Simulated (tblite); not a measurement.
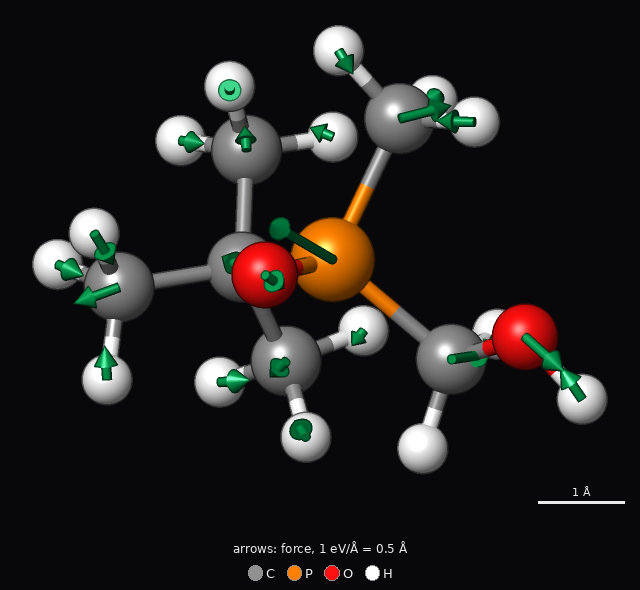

Starting geometry of C₆H₁₅O₂P with the computed forces as green arrows. A ball-and-stick model, seen at a tilt.

Method: GFN2-xTB geometry optimisation, gas phase (tblite 0.8.0). 

Q: Is this structure relaxed? If not, where do the atoms go?

A: It isn't relaxed: the largest force vector, on the P atom, is 3.37 eV/Å. The final displacements have little in common with the starting forces (cosine between the two patterns 0.08). The atom that moves furthest after the best rigid fit is an H atom (1.75 Å). Largest moves by element: H 1.75 Å, O 1.37 Å, C 1.03 Å, P 0.31 Å. Near-neighbour distances that change, for instance: C–P 1.815 → 1.862 Å, C–P 1.833 → 1.867 Å, C–H 1.119 → 1.089 Å, C–O 1.380 → 1.399 Å. Among the angles between lasting bonds that change: P–C–H 105.3° → 112.6°, P–C–H 106.9° → 113.2°, C–C–P 106.6° → 112.1°. Among other motions, groups turn about C–O by about 120°, C–P by about 65°, C–C by about 25°. Over 225 geometry steps the energy falls by 92.6 kJ/mol.

Time and hardware: the GFN2-xTB geometry optimisation behind this (24 atoms in its input) took 1.6 s of wall time on one thread of Intel Xeon 6975P-C, with a peak memory of 0.18 GiB. The host was shared with other jobs, which can slow a run.
